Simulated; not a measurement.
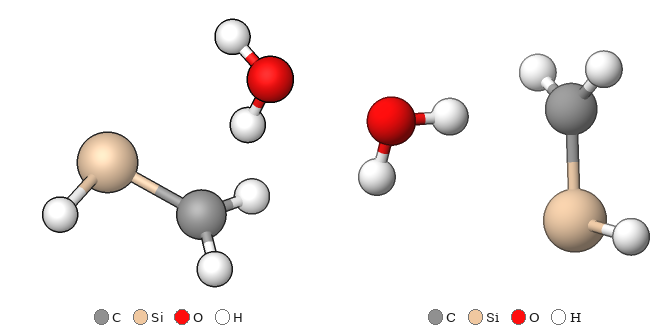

Both panels show the same species.

Charge −1, singlet. The geometry was computed by an optimisation with PBE0-D4/def2-TZVPD. No frequency run is at hand to confirm it as a minimum.

### Count the atoms of each element.

CH₅OSi⁻, 8 atoms: 1 carbon, 5 hydrogen, 1 oxygen and 1 silicon. Judged by distances it falls into 2 fragments: CH3Si, H2O.

### How many sets of symmetry-equivalent atoms are there?

8: 1 C, 1 Si, 1 O, 1 H, 1 H, 1 H, 1 H, 1 H.

### How many bonds of each kind are drawn?

2 C–H, 2 O–H, 1 C–Si, 1 Si–H. Sticks follow a distance rule.

### Which point group does it belong to?

C1.

Timing: the PBE0-D4/def2-TZVPD run behind this (8 atoms in its input) took 34 s on 2 threads of Arm Neoverse V2. The host was shared, so the time is rough. The program was a development build.
